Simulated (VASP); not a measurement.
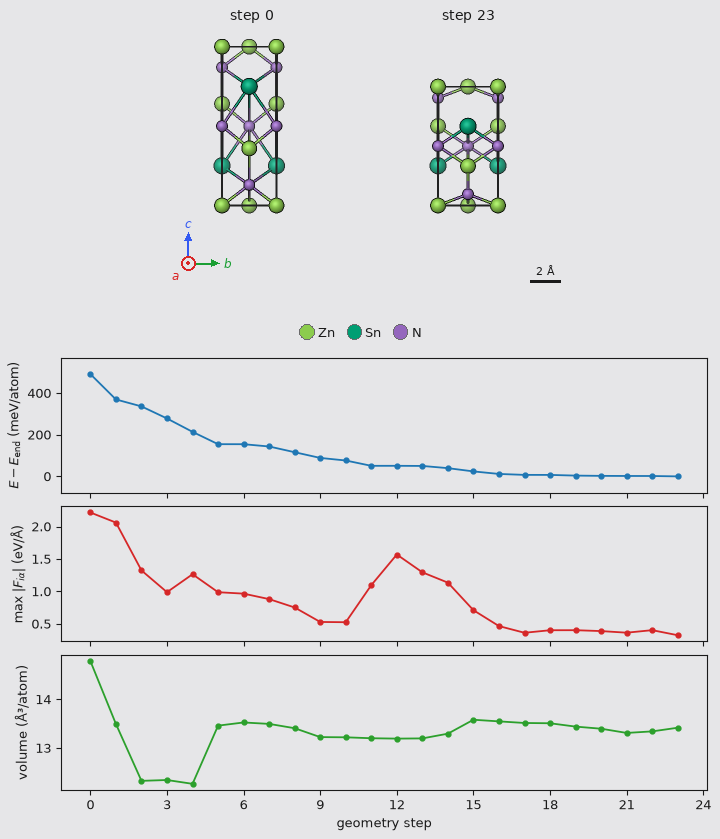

First and last geometry of a relaxation of crystalline Zn2SnN2 (a generated structure, set up in P4/nmm), with the history of the run. The picture is a ball-and-stick view of the cell of the calculation, seen along the a axis.

The run lets cell and atoms move.

Level of theory: Kohn-Sham DFT of a periodic cell, PBE, VASP PAW PBE potentials, recommended (VASP).

Input
```
SYSTEM = Zn2SnN2
ALGO     = Fast           ! electronic algorithm
EDIFF    = 1E-4           ! SCF threshold, eV
EDIFFG   = -0.08          ! ionic threshold
ENCUT    = 520            ! plane-wave cutoff, eV
GGA      = PE             ! functional
IBRION   = 2              ! ionic algorithm
ISIF     = 3              ! what is computed and relaxed
ISMEAR   = 0              ! smearing method
LASPH    = .True.         ! aspherical terms in the spheres
LCHARG   = .False.        ! write CHGCAR
LREAL    = Auto         
LWAVE    = .False.        ! write WAVECAR
NELM     = 60             ! most SCF steps
NSW      = 24             ! ionic steps
PREC     = Normal         ! precision mode
SIGMA    = 0.15           ! smearing width, eV
```

Command:
```bash
cat potpaw_PBE.64/Zn/POTCAR potpaw_PBE.64/Sn_d/POTCAR potpaw_PBE.64/N/POTCAR > POTCAR
mpirun -np 1 vasp_std > vasp.out
```

### Read the history and describe the run.

The relaxation stopped without meeting its thresholds, so the last structure isn't shown to be converged. The largest moves relative to the cell, 0.68 Å, are those of Sn atoms. By element the largest moves are Sn 0.68 Å, N 0.28 Å, Zn 0.22 Å. The drawn cell changes as follows: a = b 3.700 → 4.073 Å (+10.1 %), c 10.800 → 8.087 Å (−25.1 %); the volume changes by −9.3 %. Some distances before and after: N–Sn 3.273 → 2.440 Å, N–Zn 2.484 → 1.920 Å, N–Sn 2.920 → 3.468 Å, N–Zn 2.322 → 2.176 Å. Among the angles between lasting bonds that change: N–Zn–N 105.6° → 138.7°, Zn–N–Zn 105.6° → 138.7°, Zn–N–Zn 68.6° → 82.9°. The space group stays P4/nmm (No. 129). After 23 geometry steps the energy has fallen by 491 meV per atom. The largest force component goes from 2.2 to 0.32 eV/Å. The pressure goes from −6.67 to 1.24 GPa.

```tsv
step	E − E(0), meV/atom	largest force component, eV/Å	pressure, GPa	volume, Å³/atom
0	0.00	2.2170	-6.67	14.785
1	-121.69	2.0614	0.47	13.494
2	-155.04	1.3237	12.64	12.326
3	-213.05	0.9883	12.76	12.343
4	-277.30	1.2649	14.46	12.265
5	-336.50	0.9878	-0.09	13.460
6	-336.61	0.9658	-0.72	13.525
7	-347.58	0.8813	-1.43	13.496
8	-375.10	0.7522	-0.99	13.407
9	-402.52	0.5290	0.43	13.224
10	-414.87	0.5251	0.51	13.220
11	-440.44	1.0967	0.86	13.201
12	-440.35	1.5690	1.69	13.193
13	-441.03	1.2946	1.02	13.198
14	-451.59	1.1353	0.98	13.295
15	-467.29	0.7104	-0.97	13.581
16	-479.42	0.4654	-1.24	13.547
17	-483.97	0.3623	-1.10	13.514
18	-484.07	0.4015	-0.35	13.509
19	-487.38	0.4020	0.27	13.440
20	-488.67	0.3883	0.94	13.397
21	-489.16	0.3636	2.22	13.310
22	-489.34	0.4026	2.16	13.342
23	-491.17	0.3245	1.24	13.417
```

The PBE cell relaxation behind this (10 atoms in its input) lasted 25 min of wall time on one MPI rank of AMD EPYC 7R43 (Zen 3). The host was shared with other jobs, which can slow a run.
